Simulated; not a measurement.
**Run report: GaH2Cl2O, molecular dynamics (part 1 of 3)**

GaH2Cl2O, multiplicity 2, computed with UHF/def2-SVP.

It belongs to a series of runs on one base structure; here: dynamics from the highest image of the converged band. Figures and captions count atoms from 1; the log counts them from 0 in places.

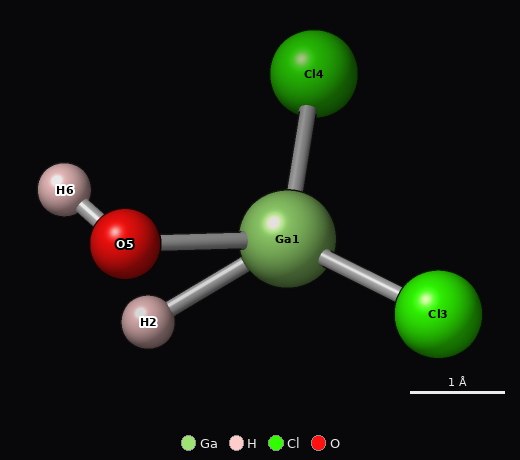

Fig. 1: The structure as given in the input (ball-and-stick view, seen at a tilt; atoms are numbered from 1 in the order of the input). Sticks mark near contacts. Bond lengths as drawn: Cl–Ga 2.14 to 2.15 Å, Ga–H 1.75 Å, Ga–O 1.96 Å and H–O 0.95 Å.

Input:
```yaml
crystal:
  periodic: [false, false, false]
  atoms:
    - { symbol: Ga, position_ang: [0.022013, -0.143951, 0.379509] }
    - { symbol: H, position_ang: [0.223516, -1.284786, 1.688839] }
    - { symbol: Cl, position_ang: [1.736494, 0.60907, -0.661388] }
    - { symbol: Cl, position_ang: [-1.960305, 0.285002, -0.342908] }
    - { symbol: O, position_ang: [0.149485, -0.093971, 2.329897] }
    - { symbol: H, position_ang: [-0.685603, -0.172464, 2.78315] }
magnetization:
  spin_polarized: true
  initial_magnetization: 1
basis:
  gaussian: { orbitals: def2-SVP }
hamiltonian:
  xc: hf
md:
  timestep: 0.5
  n_steps: 200
  ensemble: nve
  temperature: 300.0
  initial_velocities: maxwell_boltzmann
  seed: 7252
```

Launch command:
```bash
dft run input.yaml --threads 2 --pin off --max-ram 3072MiB --backend cpu --events-out ev --progress --plain --runs-dir out
```

The program's output:
```
Engine: dft, x86_64-unknown-linux-gnu
Functional definition: HF
  exchange = exact_x
  correlation = 0
921 factors; integrals over basis functions are off by at most 3.6e-4 eV
mean field evaluation 1: about -79392.3913 eV, gradient 2.3e1 eV
mean field evaluation 2: about -79392.3939 eV, gradient 2.3e1 eV
mean field evaluation 4: about -79395.0791 eV, gradient 2.6e0 eV
mean field evaluation 8: about -79395.1771 eV, gradient 2.8e-1 eV
mean field -79395.17966349 eV, -2917.7190366477 hartree, gradient 2.5e-5 eV, S^2 0.764596; 0 other end points of the search recorded, 0 dependent functions left out
the calculation of the forces begins
reference -79395.17966349 eV, -2917.7190366477 hartree; 38, 37 occupied and 54, 55 virtual orbitals, 921 factors
md step     0: t =     0.00 fs  T =   300.0 K  F+E_penalty+E_count = -79395.17966349 eV  E_kin = 0.155112 eV  conserved = -79395.02455149 eV  (39 SCF iters)
these checks for a lower state are left out or cut short: starts, cluster_reference, orbital_swaps, neighbouring_geometries, increment
921 factors; integrals over basis functions are off by at most 3.6e-4 eV
mean field evaluation 16: about -79395.1787 eV, gradient 1.1e-5 eV
mean field -79395.17871371 eV, -2917.7190017440 hartree, gradient 6.1e-5 eV, S^2 0.764715; 0 other end points of the search recorded, 0 dependent functions left out
the calculation of the forces begins
reference -79395.17871371 eV, -2917.7190017440 hartree; 38, 37 occupied and 54, 55 virtual orbitals, 921 factors
md step     1: t =     0.50 fs  T =   298.2 K  F+E_penalty+E_count = -79395.17871371 eV  E_kin = 0.154193 eV  conserved = -79395.02452081 eV  (32 SCF iters)
[... from here on the SCF iterations and repeated set-up lines of each step are left out, up to the last step ...]
md step     2: t =     1.00 fs  T =   293.9 K  F+E_penalty+E_count = -79395.17641803 eV  E_kin = 0.151971 eV  conserved = -79395.02444662 eV  (32 SCF iters)
md step     3: t =     1.50 fs  T =   289.2 K  F+E_penalty+E_count = -79395.17391340 eV  E_kin = 0.149542 eV  conserved = -79395.02437155 eV  (32 SCF iters)
md step     4: t =     2.00 fs  T =   286.3 K  F+E_penalty+E_count = -79395.17234449 eV  E_kin = 0.148003 eV  conserved = -79395.02434165 eV  (32 SCF iters)
md step     5: t =     2.50 fs  T =   285.9 K  F+E_penalty+E_count = -79395.17216966 eV  E_kin = 0.147796 eV  conserved = -79395.02437337 eV  (32 SCF iters)
md step     6: t =     3.00 fs  T =   287.2 K  F+E_penalty+E_count = -79395.17291409 eV  E_kin = 0.148473 eV  conserved = -79395.02444131 eV  (32 SCF iters)
md step     7: t =     3.50 fs  T =   288.3 K  F+E_penalty+E_count = -79395.17355169 eV  E_kin = 0.149054 eV  conserved = -79395.02449719 eV  (33 SCF iters)
md step     8: t =     4.00 fs  T =   287.7 K  F+E_penalty+E_count = -79395.17323177 eV  E_kin = 0.148728 eV  conserved = -79395.02450410 eV  (33 SCF iters)
md step     9: t =     4.50 fs  T =   285.1 K  F+E_penalty+E_count = -79395.17184811 eV  E_kin = 0.147391 eV  conserved = -79395.02445699 eV  (32 SCF iters)
md step    10: t =     5.00 fs  T =   281.9 K  F+E_penalty+E_count = -79395.17013051 eV  E_kin = 0.145751 eV  conserved = -79395.02437995 eV  (31 SCF iters)
md step    11: t =     5.50 fs  T =   280.4 K  F+E_penalty+E_count = -79395.16928355 eV  E_kin = 0.144974 eV  conserved = -79395.02430909 eV  (33 SCF iters)
md step    12: t =     6.00 fs  T =   282.7 K  F+E_penalty+E_count = -79395.17042725 eV  E_kin = 0.146153 eV  conserved = -79395.02427459 eV  (34 SCF iters)
md step    13: t =     6.50 fs  T =   289.8 K  F+E_penalty+E_count = -79395.17412466 eV  E_kin = 0.149836 eV  conserved = -79395.02428858 eV  (34 SCF iters)
md step    14: t =     7.00 fs  T =   301.4 K  F+E_penalty+E_count = -79395.18019043 eV  E_kin = 0.155849 eV  conserved = -79395.02434135 eV  (34 SCF iters)
md step    15: t =     7.50 fs  T =   316.1 K  F+E_penalty+E_count = -79395.18784727 eV  E_kin = 0.163443 eV  conserved = -79395.02440471 eV  (34 SCF iters)
md step    16: t =     8.00 fs  T =   332.1 K  F+E_penalty+E_count = -79395.19617130 eV  E_kin = 0.171728 eV  conserved = -79395.02444336 eV  (34 SCF iters)
md step    17: t =     8.50 fs  T =   348.5 K  F+E_penalty+E_count = -79395.20464006 eV  E_kin = 0.180207 eV  conserved = -79395.02443288 eV  (34 SCF iters)
md step    18: t =     9.00 fs  T =   365.8 K  F+E_penalty+E_count = -79395.21349997 eV  E_kin = 0.189123 eV  conserved = -79395.02437703 eV  (34 SCF iters)
md step    19: t =     9.50 fs  T =   385.6 K  F+E_penalty+E_count = -79395.22369209 eV  E_kin = 0.199380 eV  conserved = -79395.02431171 eV  (34 SCF iters)
md step    20: t =    10.00 fs  T =   410.0 K  F+E_penalty+E_count = -79395.23629438 eV  E_kin = 0.212009 eV  conserved = -79395.02428526 eV  (36 SCF iters)
md step    21: t =    10.50 fs  T =   439.9 K  F+E_penalty+E_count = -79395.25178569 eV  E_kin = 0.227461 eV  conserved = -79395.02432518 eV  (35 SCF iters)
md step    22: t =    11.00 fs  T =   474.3 K  F+E_penalty+E_count = -79395.26963188 eV  E_kin = 0.245215 eV  conserved = -79395.02441648 eV  (37 SCF iters)
md step    23: t =    11.50 fs  T =   510.6 K  F+E_penalty+E_count = -79395.28850494 eV  E_kin = 0.263991 eV  conserved = -79395.02451396 eV  (61 SCF iters)
md step    24: t =    12.00 fs  T =   546.2 K  F+E_penalty+E_count = -79395.30697232 eV  E_kin = 0.282400 eV  conserved = -79395.02457279 eV  (37 SCF iters)
md step    25: t =    12.50 fs  T =   579.5 K  F+E_penalty+E_count = -79395.32418304 eV  E_kin = 0.299607 eV  conserved = -79395.02457615 eV  (39 SCF iters)
md step    26: t =    13.00 fs  T =   610.4 K  F+E_penalty+E_count = -79395.34013974 eV  E_kin = 0.315601 eV  conserved = -79395.02453875 eV  (38 SCF iters)
md step    27: t =    13.50 fs  T =   640.2 K  F+E_penalty+E_count = -79395.35548277 eV  E_kin = 0.330990 eV  conserved = -79395.02449314 eV  (39 SCF iters)
md step    28: t =    14.00 fs  T =   670.2 K  F+E_penalty+E_count = -79395.37098918 eV  E_kin = 0.346518 eV  conserved = -79395.02447099 eV  (41 SCF iters)
md step    29: t =    14.50 fs  T =   701.3 K  F+E_penalty+E_count = -79395.38707396 eV  E_kin = 0.362585 eV  conserved = -79395.02448916 eV  (41 SCF iters)
md step    30: t =    15.00 fs  T =   733.0 K  F+E_penalty+E_count = -79395.40351323 eV  E_kin = 0.378968 eV  conserved = -79395.02454504 eV  (41 SCF iters)
md step    31: t =    15.50 fs  T =   763.7 K  F+E_penalty+E_count = -79395.41948193 eV  E_kin = 0.394864 eV  conserved = -79395.02461744 eV  (41 SCF iters)
md step    32: t =    16.00 fs  T =   791.4 K  F+E_penalty+E_count = -79395.43388467 eV  E_kin = 0.409209 eV  conserved = -79395.02467520 eV  (41 SCF iters)
md step    33: t =    16.50 fs  T =   814.5 K  F+E_penalty+E_count = -79395.44584380 eV  E_kin = 0.421153 eV  conserved = -79395.02469104 eV  (41 SCF iters)
md step    34: t =    17.00 fs  T =   832.6 K  F+E_penalty+E_count = -79395.45511956 eV  E_kin = 0.430462 eV  conserved = -79395.02465762 eV  (41 SCF iters)
md step    35: t =    17.50 fs  T =   846.4 K  F+E_penalty+E_count = -79395.46221618 eV  E_kin = 0.437620 eV  conserved = -79395.02459626 eV  (43 SCF iters)
md step    36: t =    18.00 fs  T =   857.8 K  F+E_penalty+E_count = -79395.46805321 eV  E_kin = 0.443505 eV  conserved = -79395.02454804 eV  (43 SCF iters)
md step    37: t =    18.50 fs  T =   868.0 K  F+E_penalty+E_count = -79395.47334768 eV  E_kin = 0.448800 eV  conserved = -79395.02454776 eV  (42 SCF iters)
md step    38: t =    19.00 fs  T =   877.1 K  F+E_penalty+E_count = -79395.47809443 eV  E_kin = 0.453495 eV  conserved = -79395.02459953 eV  (46 SCF iters)
md step    39: t =    19.50 fs  T =   883.6 K  F+E_penalty+E_count = -79395.48150717 eV  E_kin = 0.456834 eV  conserved = -79395.02467325 eV  (45 SCF iters)
md step    40: t =    20.00 fs  T =   885.3 K  F+E_penalty+E_count = -79395.48246864 eV  E_kin = 0.457742 eV  conserved = -79395.02472618 eV  (45 SCF iters)
md step    41: t =    20.50 fs  T =   880.9 K  F+E_penalty+E_count = -79395.48017699 eV  E_kin = 0.455446 eV  conserved = -79395.02473056 eV  (46 SCF iters)
md step    42: t =    21.00 fs  T =   870.1 K  F+E_penalty+E_count = -79395.47457738 eV  E_kin = 0.449892 eV  conserved = -79395.02468571 eV  (47 SCF iters)
md step    43: t =    21.50 fs  T =   854.4 K  F+E_penalty+E_count = -79395.46637217 eV  E_kin = 0.441759 eV  conserved = -79395.02461286 eV  (46 SCF iters)
md step    44: t =    22.00 fs  T =   835.8 K  F+E_penalty+E_count = -79395.45667889 eV  E_kin = 0.432134 eV  conserved = -79395.02454520 eV  (46 SCF iters)
md step    45: t =    22.50 fs  T =   816.3 K  F+E_penalty+E_count = -79395.44654079 eV  E_kin = 0.422035 eV  conserved = -79395.02450626 eV  (47 SCF iters)
md step    46: t =    23.00 fs  T =   796.9 K  F+E_penalty+E_count = -79395.43653945 eV  E_kin = 0.412034 eV  conserved = -79395.02450540 eV  (47 SCF iters)
md step    47: t =    23.50 fs  T =   777.7 K  F+E_penalty+E_count = -79395.42663867 eV  E_kin = 0.402104 eV  conserved = -79395.02453494 eV  (48 SCF iters)
md step    48: t =    24.00 fs  T =   757.7 K  F+E_penalty+E_count = -79395.41631039 eV  E_kin = 0.391738 eV  conserved = -79395.02457225 eV  (48 SCF iters)
md step    49: t =    24.50 fs  T =   735.5 K  F+E_penalty+E_count = -79395.40489578 eV  E_kin = 0.380307 eV  conserved = -79395.02458863 eV  (47 SCF iters)
md step    50: t =    25.00 fs  T =   710.8 K  F+E_penalty+E_count = -79395.39205829 eV  E_kin = 0.367495 eV  conserved = -79395.02456302 eV  (47 SCF iters)
md step    51: t =    25.50 fs  T =   683.9 K  F+E_penalty+E_count = -79395.37811239 eV  E_kin = 0.353617 eV  conserved = -79395.02449572 eV  (161 SCF iters)
md step    52: t =    26.00 fs  T =   656.8 K  F+E_penalty+E_count = -79395.36401851 eV  E_kin = 0.339605 eV  conserved = -79395.02441336 eV  (49 SCF iters)
md step    53: t =    26.50 fs  T =   631.7 K  F+E_penalty+E_count = -79395.35098178 eV  E_kin = 0.326626 eV  conserved = -79395.02435611 eV  (49 SCF iters)
md step    54: t =    27.00 fs  T =   610.2 K  F+E_penalty+E_count = -79395.33985144 eV  E_kin = 0.315500 eV  conserved = -79395.02435189 eV  (49 SCF iters)
md step    55: t =    27.50 fs  T =   592.4 K  F+E_penalty+E_count = -79395.33070268 eV  E_kin = 0.306306 eV  conserved = -79395.02439698 eV  (49 SCF iters)
md step    56: t =    28.00 fs  T =   577.2 K  F+E_penalty+E_count = -79395.32289224 eV  E_kin = 0.298434 eV  conserved = -79395.02445802 eV  (49 SCF iters)
md step    57: t =    28.50 fs  T =   562.9 K  F+E_penalty+E_count = -79395.31555300 eV  E_kin = 0.291058 eV  conserved = -79395.02449537 eV  (49 SCF iters)
md step    58: t =    29.00 fs  T =   548.7 K  F+E_penalty+E_count = -79395.30818866 eV  E_kin = 0.283702 eV  conserved = -79395.02448694 eV  (49 SCF iters)
md step    59: t =    29.50 fs  T =   534.9 K  F+E_penalty+E_count = -79395.30100583 eV  E_kin = 0.276568 eV  conserved = -79395.02443769 eV  (49 SCF iters)
md step    60: t =    30.00 fs  T =   523.1 K  F+E_penalty+E_count = -79395.29483611 eV  E_kin = 0.270464 eV  conserved = -79395.02437228 eV  (48 SCF iters)
md step    61: t =    30.50 fs  T =   515.3 K  F+E_penalty+E_count = -79395.29075095 eV  E_kin = 0.266431 eV  conserved = -79395.02432042 eV  (49 SCF iters)
md step    62: t =    31.00 fs  T =   513.1 K  F+E_penalty+E_count = -79395.28959264 eV  E_kin = 0.265289 eV  conserved = -79395.02430354 eV  (55 SCF iters)
md step    63: t =    31.50 fs  T =   517.0 K  F+E_penalty+E_count = -79395.29163132 eV  E_kin = 0.267303 eV  conserved = -79395.02432801 eV  (53 SCF iters)
md step    64: t =    32.00 fs  T =   526.2 K  F+E_penalty+E_count = -79395.29647086 eV  E_kin = 0.272089 eV  conserved = -79395.02438148 eV  (47 SCF iters)
md step    65: t =    32.50 fs  T =   539.2 K  F+E_penalty+E_count = -79395.30324066 eV  E_kin = 0.278802 eV  conserved = -79395.02443839 eV  (55 SCF iters)
md step    66: t =    33.00 fs  T =   554.2 K  F+E_penalty+E_count = -79395.31100197 eV  E_kin = 0.286533 eV  conserved = -79395.02446936 eV  (55 SCF iters)
md step    67: t =    33.50 fs  T =   570.1 K  F+E_penalty+E_count = -79395.31921048 eV  E_kin = 0.294755 eV  conserved = -79395.02445573 eV  (55 SCF iters)
md step    68: t =    34.00 fs  T =   587.2 K  F+E_penalty+E_count = -79395.32800624 eV  E_kin = 0.303603 eV  conserved = -79395.02440285 eV  (55 SCF iters)
md step    69: t =    34.50 fs  T =   606.9 K  F+E_penalty+E_count = -79395.33813233 eV  E_kin = 0.313791 eV  conserved = -79395.02434176 eV  (47 SCF iters)
md step    70: t =    35.00 fs  T =   630.8 K  F+E_penalty+E_count = -79395.35046744 eV  E_kin = 0.326155 eV  conserved = -79395.02431264 eV  (55 SCF iters)
md step    71: t =    35.50 fs  T =   659.7 K  F+E_penalty+E_count = -79395.36542430 eV  E_kin = 0.341086 eV  conserved = -79395.02433823 eV  (67 SCF iters)
md step    72: t =    36.00 fs  T =   692.8 K  F+E_penalty+E_count = -79395.38261056 eV  E_kin = 0.358203 eV  conserved = -79395.02440723 eV  (55 SCF iters)
md step    73: t =    36.50 fs  T =   728.2 K  F+E_penalty+E_count = -79395.40099657 eV  E_kin = 0.376514 eV  conserved = -79395.02448230 eV  (55 SCF iters)
md step    74: t =    37.00 fs  T =   763.9 K  F+E_penalty+E_count = -79395.41947325 eV  E_kin = 0.394948 eV  conserved = -79395.02452535 eV  (68 SCF iters)
md step    75: t =    37.50 fs  T =   798.6 K  F+E_penalty+E_count = -79395.43742397 eV  E_kin = 0.412904 eV  conserved = -79395.02452031 eV  (68 SCF iters)
md step    76: t =    38.00 fs  T =   832.6 K  F+E_penalty+E_count = -79395.45496995 eV  E_kin = 0.430492 eV  conserved = -79395.02447816 eV  (68 SCF iters)
md step    77: t =    38.50 fs  T =   867.2 K  F+E_penalty+E_count = -79395.47280081 eV  E_kin = 0.448374 eV  conserved = -79395.02442707 eV  (68 SCF iters)
md step    78: t =    39.00 fs  T =   903.9 K  F+E_penalty+E_count = -79395.49173601 eV  E_kin = 0.467339 eV  conserved = -79395.02439694 eV  (67 SCF iters)
md step    79: t =    39.50 fs  T =   943.5 K  F+E_penalty+E_count = -79395.51225426 eV  E_kin = 0.487848 eV  conserved = -79395.02440648 eV  (67 SCF iters)
md step    80: t =    40.00 fs  T =   985.9 K  F+E_penalty+E_count = -79395.53419340 eV  E_kin = 0.509736 eV  conserved = -79395.02445775 eV  (68 SCF iters)
md step    81: t =    40.50 fs  T =  1029.3 K  F+E_penalty+E_count = -79395.55672638 eV  E_kin = 0.532192 eV  conserved = -79395.02453421 eV  (68 SCF iters)
md step    82: t =    41.00 fs  T =  1071.5 K  F+E_penalty+E_count = -79395.57862729 eV  E_kin = 0.554021 eV  conserved = -79395.02460676 eV  (68 SCF iters)
md step    83: t =    41.50 fs  T =  1110.3 K  F+E_penalty+E_count = -79395.59873274 eV  E_kin = 0.574087 eV  conserved = -79395.02464548 eV  (67 SCF iters)
md step    84: t =    42.00 fs  T =  1144.5 K  F+E_penalty+E_count = -79395.61640774 eV  E_kin = 0.591772 eV  conserved = -79395.02463578 eV  (68 SCF iters)
md step    85: t =    42.50 fs  T =  1174.3 K  F+E_penalty+E_count = -79395.63176990 eV  E_kin = 0.607180 eV  conserved = -79395.02458974 eV  (69 SCF iters)
md step    86: t =    43.00 fs  T =  1201.0 K  F+E_penalty+E_count = -79395.64550115 eV  E_kin = 0.620957 eV  conserved = -79395.02454386 eV  (69 SCF iters)
md step    87: t =    43.50 fs  T =  1225.8 K  F+E_penalty+E_count = -79395.65830058 eV  E_kin = 0.633764 eV  conserved = -79395.02453636 eV  (43 SCF iters)
md step    88: t =    44.00 fs  T =  1248.9 K  F+E_penalty+E_count = -79395.67031010 eV  E_kin = 0.645729 eV  conserved = -79395.02458079 eV  (68 SCF iters)
md step    89: t =    44.50 fs  T =  1269.3 K  F+E_penalty+E_count = -79395.68091104 eV  E_kin = 0.656256 eV  conserved = -79395.02465526 eV  (68 SCF iters)
md step    90: t =    45.00 fs  T =  1284.9 K  F+E_penalty+E_count = -79395.68904797 eV  E_kin = 0.664330 eV  conserved = -79395.02471797 eV  (41 SCF iters)
```

The run behind this (6 atoms in its input) needed 7 min of wall time on 2 threads of Intel Xeon Platinum 8375C (Ice Lake), with a peak memory of 0.36 GiB. The host was shared, and the program was a development build.
